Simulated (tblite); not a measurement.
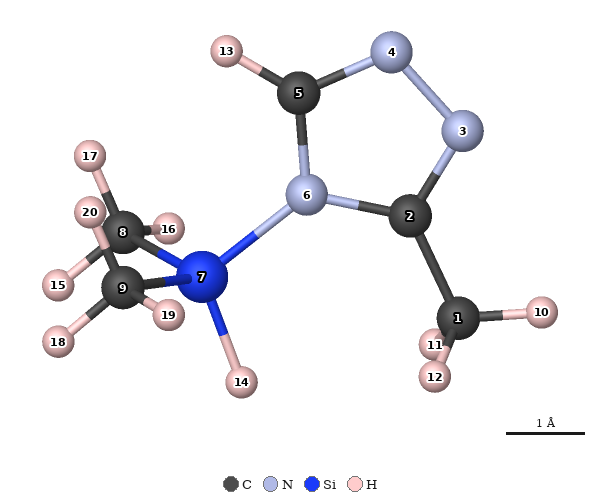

The structure as given in the input (ball-and-stick view, seen at a tilt; atoms are numbered from 1 in the order of the input).

## Geometry relaxation, with input and output: C5H11N3Si

The run: geometry relaxation of C5H11N3Si. Method and program: GFN2-xTB geometry optimisation, gas phase (tblite 0.8.0).

## Input
```
{"job": {"kind": "relax", "xc": "GFN2-xTB", "basis": "xTB"}, "charge": 0, "multiplicity": 1}
C      2.429300    -1.208200     0.087200
C      1.903700     0.187200    -0.023600
N      2.661200     1.267100    -0.089600
N      1.817600     2.369700    -0.181900
C      0.580800     1.920100    -0.134600
N      0.588800     0.566300    -0.045500
Si    -0.840500    -0.426600     0.025400
C     -1.844200    -0.236000    -1.514800
C     -1.847500    -0.020600     1.533100
H      3.511400    -1.207400     0.093300
H      2.086100    -1.811500    -0.763400
H      2.084100    -1.682700     1.018100
H     -0.310000     2.541700    -0.177800
H     -0.431200    -1.857800     0.131100
H     -2.732300    -0.883700    -1.491800
H     -1.266200    -0.502600    -2.392200
H     -2.199200     0.792300    -1.637300
H     -2.732400    -0.671500     1.600600
H     -1.267400    -0.145700     2.452900
H     -2.197300     1.020600     1.507800
```

The first line tells a small driver script what to run in tblite; the rest is the geometry in Å.

Run on 1 CPU thread, shared host.

Launched with:
```bash
OMP_NUM_THREADS=1 python <driver script> task.json out
```

## Output
```
step      E/eV     max force
  0    -729.86336    1.870
  1    -729.99805    0.796
  2    -730.03039    0.452
  3    -730.05329    0.392
  4    -730.07095    0.294
  5    -730.07935    0.211
  6    -730.08700    0.192
  7    -730.09165    0.165
  8    -730.09383    0.130
  9    -730.09489    0.076
 10    -730.09570    0.086
 11    -730.09657    0.101
 12    -730.09752    0.085
 13    -730.09830    0.047
 14    -730.09882    0.048
 15    -730.09919    0.057
 16    -730.09953    0.062
 17    -730.09994    0.051
 18    -730.10039    0.045
 19    -730.10081    0.047
 20    -730.10114    0.045
 21    -730.10142    0.042
 22    -730.10170    0.042
 23    -730.10200    0.044
 24    -730.10231    0.043
 25    -730.10258    0.041
 26    -730.10282    0.033
 27    -730.10306    0.036
 28    -730.10331    0.038
 29    -730.10360    0.052
 30    -730.10388    0.055
 31    -730.10411    0.045
 32    -730.10425    0.033
 33    -730.10432    0.024
 34    -730.10437    0.019
 35    -730.10442    0.019
 36    -730.10445    0.013
 37    -730.10447    0.008
```

## Trajectory as extended XYZ (Å, eV, eV/Å), 11 of the 38 frames kept, from step=0 to step=37
```
20
Properties=species:S:1:pos:R:3:forces:R:3 step=0 energy=-729.86336
C     2.4293   -1.2082    0.0872   -0.5660   0.0380   0.0270
C     1.9037    0.1872   -0.0236    1.0560   1.3200   0.0610
N     2.6612    1.2671   -0.0896   -1.6180   0.3420  -0.1980
N     1.8176    2.3697   -0.1819   -0.1470  -1.4170   0.2840
C     0.5808    1.9201   -0.1346    1.7230   0.7040  -0.1790
N     0.5888    0.5663   -0.0455   -0.5740  -0.8280   0.0790
Si   -0.8405   -0.4266    0.0254    0.3100  -1.3960   0.3380
C    -1.8442   -0.2360   -1.5148   -0.8880   0.2070  -0.8060
C    -1.8475   -0.0206    1.5331   -0.6180   0.3710   0.8620
H     3.5114   -1.2074    0.0933    0.0900   0.2320  -0.0380
H     2.0861   -1.8115   -0.7634    0.0290   0.1590   0.2390
H     2.0841   -1.6827    1.0181    0.0120   0.1890  -0.3190
H    -0.3100    2.5417   -0.1778    0.4990  -0.4200   0.0230
H    -0.4312   -1.8578    0.1311    0.1100   0.3790  -0.0350
H    -2.7323   -0.8837   -1.4918    0.3650   0.2600  -0.0160
H    -1.2662   -0.5026   -2.3922   -0.0520   0.0470  -0.1550
H    -2.1992    0.7923   -1.6373    0.0510  -0.2160  -0.1050
H    -2.7324   -0.6715    1.6006    0.3970   0.3280  -0.0010
H    -1.2674   -0.1457    2.4529   -0.2060   0.0360  -0.1650
H    -2.1973    1.0206    1.5078    0.0250  -0.3340   0.1040
20
Properties=species:S:1:pos:R:3:forces:R:3 step=4 energy=-730.07095
C     2.4195   -1.1844    0.0858    0.0020  -0.0760   0.0080
C     1.9125    0.2082   -0.0166    0.1550   0.0370  -0.0450
N     2.6455    1.2807   -0.0995    0.0020  -0.2190   0.0670
N     1.8289    2.3506   -0.1709   -0.1750  -0.1930  -0.0340
C     0.6141    1.9053   -0.1404    0.1990  -0.0200   0.0390
N     0.5768    0.5394   -0.0410    0.0440  -0.0800   0.0220
Si   -0.8566   -0.4855    0.0374    0.0670   0.1990  -0.0730
C    -1.8606   -0.2313   -1.5393    0.0000  -0.0160   0.0000
C    -1.8600   -0.0097    1.5588    0.0200  -0.0160  -0.0090
H     3.5041   -1.1863    0.0899    0.0590   0.1750  -0.0200
H     2.0820   -1.7957   -0.7513   -0.0550   0.1190  -0.0380
H     2.0776   -1.6656    1.0019   -0.0620   0.1120   0.0270
H    -0.2629    2.5114   -0.1768   -0.1070   0.0600  -0.0140
H    -0.4093   -1.8634    0.1314    0.1780  -0.2330   0.0220
H    -2.7307   -0.8774   -1.5004   -0.0620   0.0320  -0.1370
H    -1.2744   -0.4975   -2.4124   -0.0770   0.0430  -0.1080
H    -2.2032    0.7937   -1.6505    0.0040  -0.0290  -0.0590
H    -2.7258   -0.6571    1.6099   -0.1270   0.0150   0.1440
H    -1.2783   -0.1423    2.4626   -0.0340   0.0390   0.1500
H    -2.2043    1.0176    1.5183   -0.0300   0.0500   0.0580
20
Properties=species:S:1:pos:R:3:forces:R:3 step=7 energy=-730.09165
C     2.4222   -1.1810    0.0856    0.0540  -0.0800   0.0050
C     1.9192    0.2038   -0.0172   -0.0260  -0.0690   0.0030
N     2.6531    1.2689   -0.0967   -0.0240   0.0170   0.0090
N     1.8298    2.3373   -0.1715    0.1360   0.0000  -0.0150
C     0.6220    1.8912   -0.1377   -0.1600   0.0390   0.0140
N     0.5813    0.5257   -0.0377    0.0420   0.0210  -0.0080
Si   -0.8575   -0.4919    0.0354    0.0580  -0.1000   0.0300
C    -1.8623   -0.2325   -1.5471   -0.0160  -0.0180  -0.0290
C    -1.8613   -0.0089    1.5664   -0.0320  -0.0180   0.0330
H     3.5062   -1.1609    0.0867    0.0570   0.0200   0.0020
H     2.0741   -1.7785   -0.7532    0.0020  -0.0100  -0.0760
H     2.0682   -1.6482    1.0013    0.0100  -0.0010   0.0730
H    -0.2532    2.5042   -0.1778   -0.0620  -0.0020  -0.0050
H    -0.3840   -1.8842    0.1335   -0.0040   0.1460  -0.0090
H    -2.7389   -0.8725   -1.5192   -0.0160   0.0270  -0.0820
H    -1.2864   -0.4907   -2.4313   -0.0330   0.0150  -0.0250
H    -2.2048    0.7930   -1.6617    0.0220  -0.0190   0.0060
H    -2.7365   -0.6494    1.6296   -0.0040   0.0470   0.0780
H    -1.2871   -0.1362    2.4810   -0.0480   0.0360  -0.0170
H    -2.2095    1.0215    1.5286    0.0440  -0.0490   0.0130
20
Properties=species:S:1:pos:R:3:forces:R:3 step=11 energy=-730.09657
C     2.4267   -1.1869    0.0859   -0.0130   0.0250  -0.0010
C     1.9180    0.1984   -0.0165   -0.0010   0.0410  -0.0040
N     2.6522    1.2652   -0.0958   -0.0280  -0.0310   0.0010
N     1.8326    2.3342   -0.1721   -0.0510  -0.0120   0.0060
C     0.6196    1.8920   -0.1365    0.0220  -0.0140  -0.0060
N     0.5811    0.5251   -0.0377   -0.0260  -0.0130   0.0070
Si   -0.8576   -0.4965    0.0370   -0.0450   0.0860  -0.0290
C    -1.8625   -0.2353   -1.5502   -0.0100   0.0010  -0.0180
C    -1.8629   -0.0118    1.5692   -0.0070   0.0020   0.0150
H     3.5124   -1.1556    0.0865   -0.0200  -0.0190   0.0010
H     2.0762   -1.7775   -0.7602    0.0510  -0.0150   0.0380
H     2.0712   -1.6465    1.0077    0.0530  -0.0260  -0.0340
H    -0.2593    2.5016   -0.1785    0.0040  -0.0170   0.0000
H    -0.3764   -1.8747    0.1333    0.0440  -0.0380   0.0060
H    -2.7439   -0.8687   -1.5342   -0.0130   0.0030  -0.0300
H    -1.2919   -0.4879   -2.4393    0.0130   0.0010  -0.0040
H    -2.2014    0.7914   -1.6619    0.0200   0.0080   0.0200
H    -2.7417   -0.6433    1.6446   -0.0310  -0.0060   0.0310
H    -1.2928   -0.1310    2.4851    0.0280  -0.0040   0.0250
H    -2.2047    1.0185    1.5308    0.0110   0.0280  -0.0230
20
Properties=species:S:1:pos:R:3:forces:R:3 step=15 energy=-730.09919
C     2.4294   -1.1861    0.0859    0.0190  -0.0150   0.0030
C     1.9135    0.1963   -0.0157   -0.0030  -0.0220   0.0000
N     2.6475    1.2620   -0.0957   -0.0040   0.0150   0.0070
N     1.8287    2.3320   -0.1714   -0.0100  -0.0040  -0.0070
C     0.6170    1.8889   -0.1369   -0.0380  -0.0130   0.0050
N     0.5758    0.5230   -0.0367    0.0030  -0.0160  -0.0020
Si   -0.8667   -0.4940    0.0355    0.0050  -0.0540   0.0160
C    -1.8651   -0.2367   -1.5571   -0.0010   0.0150   0.0040
C    -1.8663   -0.0127    1.5753    0.0030   0.0200  -0.0020
H     3.5143   -1.1549    0.0864    0.0200   0.0330  -0.0060
H     2.0882   -1.7815   -0.7589    0.0000  -0.0210   0.0010
H     2.0843   -1.6522    1.0068   -0.0030  -0.0240   0.0030
H    -0.2630    2.4956   -0.1790   -0.0170   0.0170  -0.0010
H    -0.3638   -1.8678    0.1338   -0.0050   0.0030   0.0000
H    -2.7504   -0.8649   -1.5523   -0.0020   0.0070  -0.0020
H    -1.2925   -0.4855   -2.4462    0.0230   0.0080   0.0160
H    -2.1955    0.7934   -1.6587   -0.0090   0.0220  -0.0180
H    -2.7501   -0.6378    1.6627    0.0130   0.0180  -0.0010
H    -1.2919   -0.1274    2.4907    0.0190  -0.0040  -0.0230
H    -2.1986    1.0210    1.5283   -0.0130   0.0140   0.0080
20
Properties=species:S:1:pos:R:3:forces:R:3 step=18 energy=-730.10039
C     2.4333   -1.1879    0.0864    0.0040  -0.0080  -0.0020
C     1.9117    0.1932   -0.0158   -0.0180   0.0100   0.0190
N     2.6431    1.2617   -0.0941   -0.0190  -0.0180  -0.0150
N     1.8220    2.3290   -0.1722   -0.0220   0.0110   0.0150
C     0.6099    1.8850   -0.1362    0.0180  -0.0130  -0.0090
N     0.5733    0.5184   -0.0364   -0.0290  -0.0070  -0.0030
Si   -0.8701   -0.4981    0.0360   -0.0340   0.0030   0.0070
C    -1.8669   -0.2339   -1.5594    0.0250   0.0030   0.0330
C    -1.8673   -0.0089    1.5776    0.0240  -0.0060  -0.0370
H     3.5180   -1.1488    0.0853    0.0170   0.0220   0.0000
H     2.0948   -1.7877   -0.7563    0.0030  -0.0030  -0.0200
H     2.0910   -1.6601    1.0055    0.0050   0.0070   0.0150
H    -0.2683    2.4963   -0.1794    0.0080  -0.0380   0.0020
H    -0.3587   -1.8677    0.1343   -0.0190  -0.0170   0.0010
H    -2.7532   -0.8618   -1.5601    0.0170   0.0260  -0.0050
H    -1.2872   -0.4829   -2.4446   -0.0020   0.0180   0.0200
H    -2.1940    0.7984   -1.6601    0.0010  -0.0170  -0.0150
H    -2.7518   -0.6326    1.6699    0.0190   0.0250  -0.0010
H    -1.2862   -0.1270    2.4889   -0.0080   0.0240  -0.0270
H    -2.1985    1.0260    1.5280    0.0100  -0.0200   0.0220
20
Properties=species:S:1:pos:R:3:forces:R:3 step=22 energy=-730.10170
C     2.4381   -1.1900    0.0864   -0.0080   0.0130  -0.0010
C     1.9057    0.1886   -0.0134    0.0000  -0.0150  -0.0140
N     2.6349    1.2584   -0.0942    0.0090  -0.0030   0.0120
N     1.8126    2.3252   -0.1708    0.0160  -0.0200  -0.0050
C     0.6025    1.8777   -0.1369   -0.0140  -0.0020   0.0060
N     0.5667    0.5115   -0.0363    0.0150  -0.0040   0.0030
Si   -0.8769   -0.5031    0.0366    0.0240  -0.0090  -0.0050
C    -1.8658   -0.2300   -1.5587   -0.0070   0.0040  -0.0220
C    -1.8659   -0.0051    1.5762   -0.0100   0.0040   0.0220
H     3.5234   -1.1374    0.0841   -0.0220   0.0040   0.0010
H     2.1042   -1.7935   -0.7566    0.0120   0.0210   0.0000
H     2.1012   -1.6664    1.0061    0.0140   0.0180  -0.0010
H    -0.2748    2.4886   -0.1795   -0.0320  -0.0240   0.0000
H    -0.3573   -1.8706    0.1353   -0.0420  -0.0060   0.0000
H    -2.7540   -0.8536   -1.5709   -0.0050  -0.0080   0.0060
H    -1.2811   -0.4765   -2.4401    0.0180  -0.0010  -0.0110
H    -2.1914    0.8016   -1.6637    0.0080   0.0180   0.0130
H    -2.7520   -0.6229    1.6789   -0.0110  -0.0160  -0.0060
H    -1.2800   -0.1214    2.4833    0.0180   0.0090   0.0130
H    -2.1955    1.0295    1.5312    0.0140   0.0190  -0.0100
20
Properties=species:S:1:pos:R:3:forces:R:3 step=26 energy=-730.10282
C     2.4410   -1.1898    0.0862    0.0170  -0.0120   0.0010
C     1.9008    0.1834   -0.0138    0.0210   0.0180   0.0060
N     2.6290    1.2539   -0.0923    0.0000   0.0240  -0.0060
N     1.8052    2.3189   -0.1701   -0.0220   0.0250   0.0000
C     0.5951    1.8701   -0.1364    0.0050  -0.0060   0.0030
N     0.5629    0.5040   -0.0359    0.0010  -0.0080  -0.0050
Si   -0.8809   -0.5076    0.0365   -0.0300   0.0030   0.0080
C    -1.8645   -0.2255   -1.5612    0.0090  -0.0010   0.0010
C    -1.8650   -0.0010    1.5779    0.0130   0.0040   0.0010
H     3.5245   -1.1258    0.0832    0.0290  -0.0020  -0.0020
H     2.1150   -1.7941   -0.7581   -0.0140  -0.0120  -0.0040
H     2.1132   -1.6674    1.0075   -0.0180  -0.0080   0.0060
H    -0.2879    2.4736   -0.1795    0.0050  -0.0080   0.0000
H    -0.3693   -1.8772    0.1361   -0.0290  -0.0150  -0.0010
H    -2.7541   -0.8474   -1.5784    0.0090  -0.0010  -0.0110
H    -1.2714   -0.4704   -2.4380   -0.0130   0.0000  -0.0150
H    -2.1865    0.8079   -1.6638    0.0120   0.0000   0.0100
H    -2.7528   -0.6170    1.6848    0.0170   0.0120   0.0130
H    -1.2708   -0.1137    2.4806   -0.0140  -0.0100   0.0130
H    -2.1886    1.0359    1.5317    0.0020  -0.0050  -0.0170
20
Properties=species:S:1:pos:R:3:forces:R:3 step=30 energy=-730.10388
C     2.4478   -1.1906    0.0862    0.0010   0.0260  -0.0020
C     1.9020    0.1819   -0.0133   -0.0030  -0.0030  -0.0010
N     2.6240    1.2572   -0.0917   -0.0090   0.0020  -0.0020
N     1.7940    2.3180   -0.1693   -0.0080  -0.0160   0.0070
C     0.5874    1.8609   -0.1352   -0.0200  -0.0060  -0.0090
N     0.5618    0.4944   -0.0363    0.0100  -0.0030   0.0070
Si   -0.8880   -0.5122    0.0376    0.0530  -0.0030  -0.0130
C    -1.8615   -0.2218   -1.5648    0.0030  -0.0030   0.0080
C    -1.8614    0.0039    1.5814    0.0030  -0.0050  -0.0080
H     3.5317   -1.1172    0.0818   -0.0080  -0.0360   0.0030
H     2.1217   -1.7958   -0.7590    0.0090   0.0110   0.0300
H     2.1201   -1.6688    1.0086    0.0090   0.0070  -0.0320
H    -0.3000    2.4570   -0.1796   -0.0050   0.0130   0.0010
H    -0.3911   -1.8874    0.1365   -0.0100  -0.0080   0.0010
H    -2.7521   -0.8420   -1.5888    0.0000   0.0120  -0.0120
H    -1.2663   -0.4645   -2.4413   -0.0110   0.0100   0.0040
H    -2.1783    0.8140   -1.6607    0.0010  -0.0120  -0.0060
H    -2.7499   -0.6089    1.6946   -0.0100   0.0090   0.0120
H    -1.2658   -0.1087    2.4833   -0.0060   0.0100   0.0030
H    -2.1813    1.0415    1.5270    0.0000  -0.0030   0.0090
20
Properties=species:S:1:pos:R:3:forces:R:3 step=33 energy=-730.10432
C     2.4515   -1.1889    0.0860    0.0010  -0.0020   0.0000
C     1.9025    0.1814   -0.0131    0.0030   0.0040  -0.0050
N     2.6208    1.2590   -0.0917    0.0060   0.0070   0.0050
N     1.7873    2.3167   -0.1683    0.0010   0.0060  -0.0060
C     0.5821    1.8560   -0.1355   -0.0030   0.0050   0.0020
N     0.5619    0.4898   -0.0359   -0.0020   0.0010   0.0000
Si   -0.8873   -0.5147    0.0372   -0.0080  -0.0210   0.0090
C    -1.8595   -0.2204   -1.5652    0.0000   0.0000  -0.0030
C    -1.8592    0.0056    1.5818   -0.0030  -0.0030   0.0000
H     3.5350   -1.1171    0.0815    0.0030  -0.0200   0.0030
H     2.1256   -1.7961   -0.7568    0.0000   0.0040  -0.0070
H     2.1240   -1.6692    1.0064    0.0020   0.0050   0.0070
H    -0.3060    2.4510   -0.1795   -0.0080   0.0050   0.0010
H    -0.4017   -1.8934    0.1367    0.0070  -0.0120   0.0000
H    -2.7512   -0.8382   -1.5948   -0.0080   0.0010   0.0040
H    -1.2649   -0.4608   -2.4422    0.0080   0.0030  -0.0050
H    -2.1745    0.8156   -1.6599   -0.0040   0.0060  -0.0010
H    -2.7493   -0.6040    1.7002   -0.0060   0.0010  -0.0040
H    -1.2641   -0.1053    2.4844    0.0040   0.0110  -0.0050
H    -2.1780    1.0436    1.5258    0.0050  -0.0010   0.0050
20
Properties=species:S:1:pos:R:3:forces:R:3 step=37 energy=-730.10447
C     2.4526   -1.1886    0.0859   -0.0020  -0.0020   0.0010
C     1.9034    0.1822   -0.0134    0.0000   0.0000   0.0040
N     2.6202    1.2608   -0.0913   -0.0050   0.0010  -0.0040
N     1.7851    2.3173   -0.1687   -0.0050   0.0000   0.0020
C     0.5803    1.8553   -0.1354    0.0000  -0.0030   0.0000
N     0.5618    0.4886   -0.0359    0.0000  -0.0020  -0.0010
Si   -0.8877   -0.5178    0.0377    0.0030   0.0050  -0.0050
C    -1.8590   -0.2201   -1.5656   -0.0010   0.0000   0.0020
C    -1.8590    0.0057    1.5818    0.0000   0.0010  -0.0010
H     3.5365   -1.1210    0.0819   -0.0010  -0.0010   0.0000
H     2.1264   -1.7953   -0.7572   -0.0040   0.0030  -0.0030
H     2.1250   -1.6682    1.0067   -0.0040   0.0030   0.0030
H    -0.3085    2.4500   -0.1792    0.0020  -0.0050   0.0010
H    -0.4036   -1.8975    0.1369    0.0060  -0.0010   0.0000
H    -2.7518   -0.8367   -1.5959    0.0020   0.0010  -0.0010
H    -1.2637   -0.4592   -2.4429   -0.0010   0.0000   0.0050
H    -2.1737    0.8164   -1.6595    0.0030  -0.0010   0.0050
H    -2.7501   -0.6024    1.7012    0.0000   0.0000   0.0010
H    -1.2631   -0.1028    2.4841    0.0030  -0.0030  -0.0010
H    -2.1763    1.0440    1.5258    0.0010   0.0020  -0.0070
```

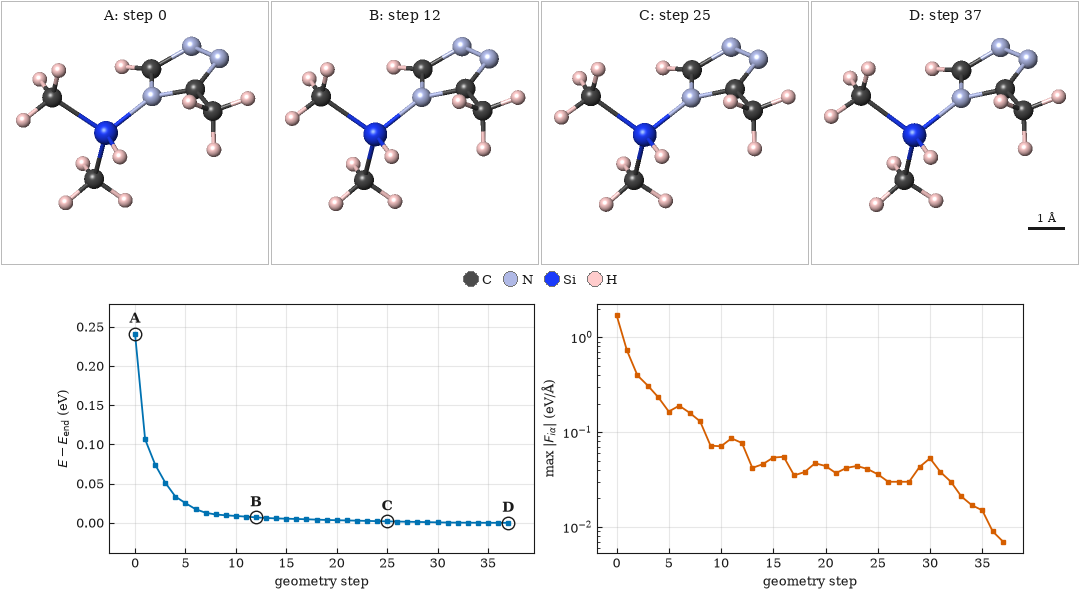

Frames of the relaxation (ball-and-stick view, seen at a tilt) above the curves, on which the letters mark them (steps are counted from 0).

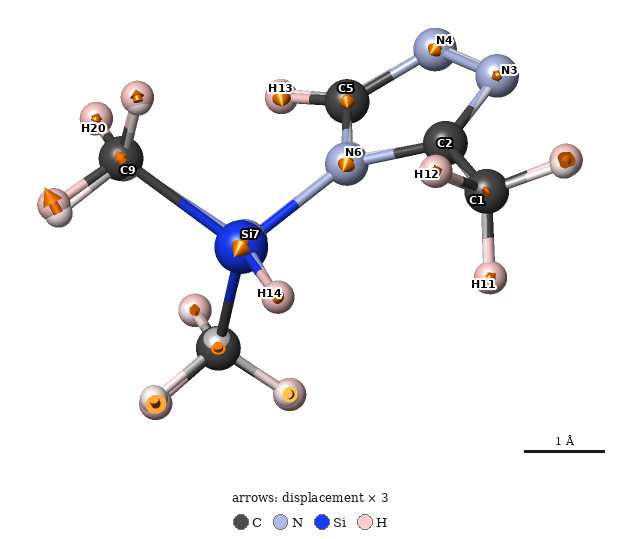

Start (faint) and end (solid) with the displacements as orange arrows, magnified 3 times (ball-and-stick view, seen at a tilt). The two geometries are laid on each other by the best rigid fit. The largest move after the best rigid fit is that of H18, 0.12 Å. By element the largest moves are H 0.12 Å, Si 0.10 Å, N 0.08 Å, C 0.06 Å. Distances before and after: Si7–C8 1.848 → 1.898 Å, N3–N4 1.391 → 1.349 Å, Si7–C9 1.858 → 1.898 Å, Si7–H14 1.492 → 1.466 Å. Among the angles that change: C2–N6–C5 106.4° → 102.1°, C8–Si7–H14 107.9° → 112.0°, N6–Si7–C8 110.7° → 107.2°. The energy falls by 0.241 eV in 37 geometry steps. Largest force component: 1.7 eV/Å at the start, 0.007 eV/Å at the end. (Atoms are counted from 1 in the order of the input.)

## Key numbers

| quantity | value |
| --- | --- |
| outcome | converged |
| total energy | −730.1045 eV |
| peak memory | 0.17 GiB |
